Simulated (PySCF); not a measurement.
# Geometry relaxation, with input and output: Si2H3Cl3O

System: Si2H3Cl3O, SMILES [SiH3]O[Si](Cl)(Cl)Cl.
Method: PBE0-D3(BJ)/def2-SVP geometry optimisation, gas phase (PySCF 2.14.0).

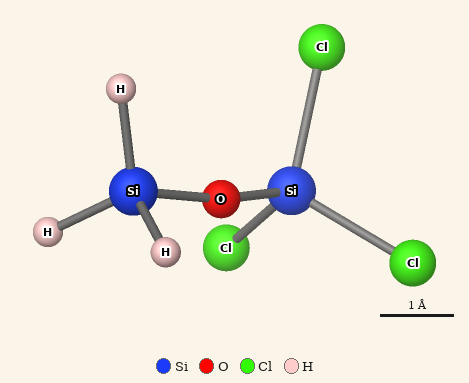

The structure as given in the input (ball-and-stick view, seen at a tilt).

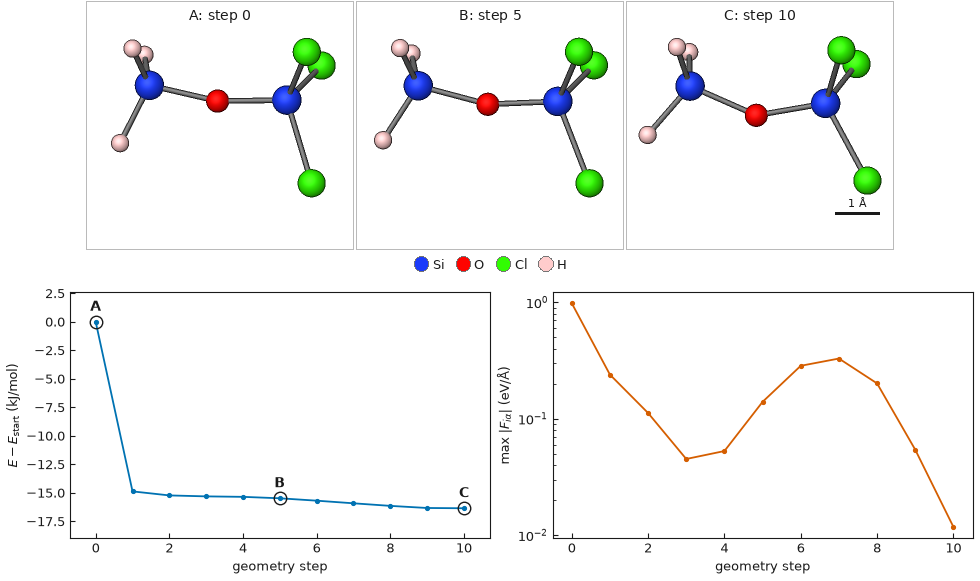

Frames of the relaxation (ball-and-stick view, seen at a tilt) above the curves, on which the letters mark them (steps are counted from 0).

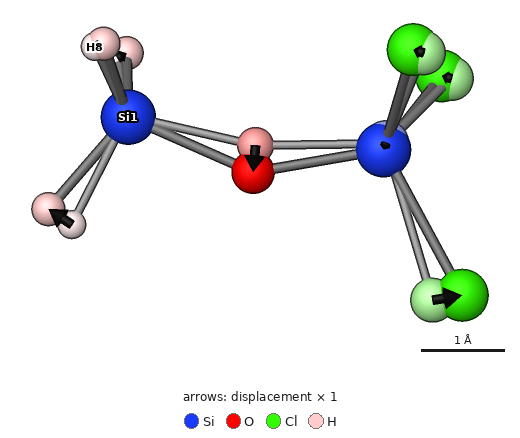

Start (faint) and end (solid) with the displacements as black arrows, at true length (ball-and-stick view, seen at a tilt). The two geometries are laid on each other by the best rigid fit. Cl6 moves most after the best rigid fit: 0.37 Å. Largest moves by element: Cl 0.37 Å, H 0.35 Å, O 0.33 Å, Si 0.08 Å. Distances before and after: Si1–O2 1.615 → 1.675 Å, Si3–Cl5 1.992 → 2.041 Å, Si3–Cl6 2.008 → 2.034 Å, O2–Si3 1.596 → 1.620 Å. Among the angles that change: Si1–O2–Si3 166.3° → 146.6°, O2–Si1–H9 103.9° → 107.4°, O2–Si1–H7 105.9° → 109.2°. After 10 geometry steps the energy has fallen by 16.3 kJ/mol. The largest force component goes from 0.98 to 0.012 eV/Å. (Atoms are counted from 1 in the order of the input.)

The input and output of the run follow.

The input
```
{"job": {"xc": "PBE0", "basis": "def2-SVP", "d3": "d3bj", "grid": 2, "kind": "geom", "shake": 0.01}, "charge": 0, "multiplicity": 1}
Si    -0.123562     1.604490    -0.416374
O      0.004922     0.108116     0.177742
Si     0.112187    -1.468953     0.396462
Cl     1.763745    -2.125653    -0.610961
Cl    -1.546139    -2.338596    -0.284060
Cl     0.347749    -1.749895     2.371199
H     -1.404574     1.641663    -1.138987
H      1.024935     1.835025    -1.297245
H     -0.135016     2.470655     0.793675
```

The first line tells a small driver script what to run in PySCF; the rest is the geometry in Å.

Launch command:
```bash
OMP_NUM_THREADS=1 python <driver script> task.json out
```

What the program printed
```
step   0  E = -2035.40138932  max force = 0.019148
step   1  E = -2035.40705285  max force = 0.004664
step   2  E = -2035.40718727  max force = 0.002181
step   3  E = -2035.40721939  max force = 0.000880
step   4  E = -2035.40723509  max force = 0.001029
step   5  E = -2035.40728339  max force = 0.002722
step   6  E = -2035.40736285  max force = 0.005552
step   7  E = -2035.40745074  max force = 0.006408
step   8  E = -2035.40753660  max force = 0.003919
step   9  E = -2035.40760728  max force = 0.001056
step  10  E = -2035.40761613  max force = 0.000229
optimisation converged
```

Trajectory as extended XYZ (Å, eV, eV/Å), 11 frames, from step=0 to step=10
```
9
Properties=species:S:1:pos:R:3:forces:R:3 step=0 energy=-55386.09291
Si   -0.1236    1.6045   -0.4164   -0.2782   0.9152   0.1477
O     0.0049    0.1081    0.1777    0.1177  -0.9846   0.4133
Si    0.1122   -1.4689    0.3965    0.9046   0.2639  -0.1023
Cl    1.7637   -2.1256   -0.6110   -0.0505  -0.1807   0.0018
Cl   -1.5461   -2.3386   -0.2841   -0.7893  -0.6011  -0.3195
Cl    0.3478   -1.7499    2.3712    0.0528  -0.3522   0.6486
H    -1.4046    1.6417   -1.1390   -0.2853   0.3033  -0.2892
H     1.0249    1.8350   -1.2973    0.3098   0.3054  -0.3115
H    -0.1350    2.4707    0.7937    0.0184   0.3309  -0.1888
9
Properties=species:S:1:pos:R:3:forces:R:3 step=1 energy=-55386.24702
Si   -0.1376    1.6449   -0.4154   -0.0097   0.0085  -0.0232
O     0.0138    0.0956    0.1850   -0.0004   0.1567   0.0268
Si    0.1424   -1.4914    0.4179   -0.1971  -0.2398   0.1111
Cl    1.7561   -2.2275   -0.5857    0.0354   0.0110  -0.0191
Cl   -1.5437   -2.4435   -0.2607    0.1697   0.1236   0.0643
Cl    0.3595   -1.8931    2.4136   -0.0141   0.0776  -0.1935
H    -1.4171    1.7537   -1.1731    0.0218  -0.0349   0.0150
H     1.0144    1.9358   -1.3160   -0.0126  -0.0367   0.0178
H    -0.1432    2.6035    0.7256    0.0071  -0.0661   0.0008
9
Properties=species:S:1:pos:R:3:forces:R:3 step=2 energy=-55386.25068
Si   -0.1382    1.6431   -0.4158    0.0003  -0.0286  -0.0128
O     0.0132    0.0982    0.1883    0.0075   0.0666   0.0384
Si    0.1407   -1.4900    0.4172   -0.1024  -0.1122   0.0372
Cl    1.7577   -2.2188   -0.5889    0.0154   0.0012  -0.0102
Cl   -1.5436   -2.4313   -0.2618    0.0802   0.0493   0.0253
Cl    0.3588   -1.8817    2.4083   -0.0001   0.0250  -0.0736
H    -1.4176    1.7424   -1.1719   -0.0004  -0.0005  -0.0054
H     1.0156    1.9244   -1.3146   -0.0012   0.0001  -0.0053
H    -0.1421    2.5917    0.7303    0.0006  -0.0008   0.0064
9
Properties=species:S:1:pos:R:3:forces:R:3 step=3 energy=-55386.25156
Si   -0.1384    1.6409   -0.4152    0.0006  -0.0202  -0.0130
O     0.0132    0.0999    0.1962    0.0077   0.0244   0.0452
Si    0.1390   -1.4902    0.4189   -0.0192  -0.0173  -0.0194
Cl    1.7575   -2.2117   -0.5917    0.0033  -0.0026  -0.0044
Cl   -1.5426   -2.4237   -0.2634    0.0067  -0.0001  -0.0014
Cl    0.3602   -1.8828    2.4053    0.0048  -0.0028   0.0049
H    -1.4175    1.7357   -1.1724   -0.0016   0.0058  -0.0048
H     1.0154    1.9179   -1.3153   -0.0010   0.0059  -0.0053
H    -0.1424    2.5920    0.7289   -0.0012   0.0069  -0.0018
9
Properties=species:S:1:pos:R:3:forces:R:3 step=4 energy=-55386.25198
Si   -0.1386    1.6392   -0.4143   -0.0014  -0.0076  -0.0213
O     0.0137    0.1024    0.2066    0.0062   0.0004   0.0529
Si    0.1380   -1.4898    0.4212    0.0260   0.0282  -0.0443
Cl    1.7568   -2.2048   -0.5950   -0.0039  -0.0025  -0.0004
Cl   -1.5421   -2.4178   -0.2657   -0.0277  -0.0198  -0.0118
Cl    0.3626   -1.8906    2.4041    0.0038  -0.0111   0.0317
H    -1.4173    1.7297   -1.1730   -0.0014   0.0038  -0.0023
H     1.0147    1.9125   -1.3165   -0.0004   0.0036  -0.0028
H    -0.1434    2.5973    0.7240   -0.0011   0.0052  -0.0017
9
Properties=species:S:1:pos:R:3:forces:R:3 step=5 energy=-55386.25330
Si   -0.1394    1.6324   -0.4105   -0.0091   0.0369  -0.0509
O     0.0168    0.1139    0.2515    0.0012  -0.0637   0.0764
Si    0.1364   -1.4856    0.4299    0.1399   0.1297  -0.0963
Cl    1.7534   -2.1753   -0.6100   -0.0239  -0.0010   0.0114
Cl   -1.5417   -2.3924   -0.2755   -0.1082  -0.0624  -0.0347
Cl    0.3724   -1.9270    2.3995   -0.0013  -0.0281   0.0829
H    -1.4169    1.7025   -1.1747    0.0002  -0.0036   0.0061
H     1.0122    1.8888   -1.3206    0.0012  -0.0042   0.0053
H    -0.1487    2.6207    0.7017   -0.0002  -0.0037  -0.0002
9
Properties=species:S:1:pos:R:3:forces:R:3 step=6 energy=-55386.25546
Si   -0.1413    1.6159   -0.4019   -0.0206   0.1150  -0.1033
O     0.0249    0.1404    0.3492   -0.0085  -0.1526   0.1062
Si    0.1360   -1.4707    0.4464    0.2855   0.2367  -0.1425
Cl    1.7456   -2.1066   -0.6431   -0.0504   0.0011   0.0315
Cl   -1.5431   -2.3322   -0.2964   -0.2058  -0.1085  -0.0630
Cl    0.3919   -2.0046    2.3865   -0.0088  -0.0500   0.1329
H    -1.4164    1.6368   -1.1745    0.0021  -0.0131   0.0185
H     1.0076    1.8326   -1.3266    0.0048  -0.0133   0.0171
H    -0.1607    2.6663    0.6517    0.0017  -0.0153   0.0027
9
Properties=species:S:1:pos:R:3:forces:R:3 step=7 energy=-55386.25785
Si   -0.1430    1.5944   -0.3923   -0.0264   0.1705  -0.1359
O     0.0347    0.1712    0.4561   -0.0184  -0.1873   0.1085
Si    0.1383   -1.4467    0.4620    0.3295   0.2408  -0.1262
Cl    1.7357   -2.0248   -0.6786   -0.0571  -0.0010   0.0417
Cl   -1.5474   -2.2599   -0.3168   -0.2270  -0.1104  -0.0686
Cl    0.4112   -2.0844    2.3668   -0.0142  -0.0578   0.1264
H    -1.4153    1.5563   -1.1698    0.0028  -0.0177   0.0256
H     1.0045    1.7636   -1.3293    0.0076  -0.0170   0.0243
H    -0.1742    2.7083    0.5931    0.0032  -0.0202   0.0043
9
Properties=species:S:1:pos:R:3:forces:R:3 step=8 energy=-55386.26019
Si   -0.1435    1.5803   -0.3871   -0.0203   0.1302  -0.0953
O     0.0419    0.1940    0.5284   -0.0196  -0.1334   0.0397
Si    0.1434   -1.4246    0.4697    0.2015   0.1223  -0.0424
Cl    1.7286   -1.9691   -0.7014   -0.0378   0.0010   0.0265
Cl   -1.5554   -2.2091   -0.3269   -0.1206  -0.0498  -0.0327
Cl    0.4217   -2.1378    2.3501   -0.0162  -0.0266   0.0527
H    -1.4140    1.4969   -1.1636    0.0024  -0.0139   0.0218
H     1.0055    1.7135   -1.3279    0.0068  -0.0137   0.0225
H    -0.1838    2.7340    0.5500    0.0037  -0.0162   0.0072
9
Properties=species:S:1:pos:R:3:forces:R:3 step=9 energy=-55386.26211
Si   -0.1431    1.5997   -0.3965   -0.0016  -0.0396   0.0150
O     0.0381    0.1791    0.4727   -0.0057   0.0057  -0.0195
Si    0.1484   -1.4366    0.4585   -0.0422  -0.0168   0.0382
Cl    1.7352   -2.0225   -0.6832   -0.0025   0.0063  -0.0109
Cl   -1.5595   -2.2538   -0.3118    0.0543   0.0365   0.0146
Cl    0.4103   -2.1034    2.3649   -0.0081   0.0198  -0.0410
H    -1.4171    1.5414   -1.1676    0.0018  -0.0025  -0.0016
H     1.0102    1.7554   -1.3272    0.0007  -0.0042   0.0018
H    -0.1781    2.7188    0.5814    0.0032  -0.0051   0.0034
9
Properties=species:S:1:pos:R:3:forces:R:3 step=10 energy=-55386.26235
Si   -0.1432    1.5921   -0.3937   -0.0026  -0.0009  -0.0031
O     0.0398    0.1855    0.4963   -0.0054  -0.0067   0.0002
Si    0.1480   -1.4303    0.4631    0.0075   0.0025   0.0098
Cl    1.7317   -1.9999   -0.6922   -0.0027  -0.0001  -0.0007
Cl   -1.5592   -2.2315   -0.3180    0.0041   0.0044   0.0017
Cl    0.4132   -2.1184    2.3591   -0.0051   0.0041  -0.0118
H    -1.4159    1.5206   -1.1660    0.0009  -0.0008   0.0010
H     1.0102    1.7357   -1.3262    0.0017  -0.0011   0.0023
H    -0.1803    2.7242    0.5689    0.0017  -0.0014   0.0006
```

Results in brief

- outcome: converged
- total energy: −2035.407616 hartree
- dipole moment: 1.69 D
- point group: C1
- hardware: 1 CPU thread, shared host
- wall time: 80 s
- peak memory: 0.66 GiB

Hardware used: one thread of Arm Neoverse V2. The machine was shared with other jobs.
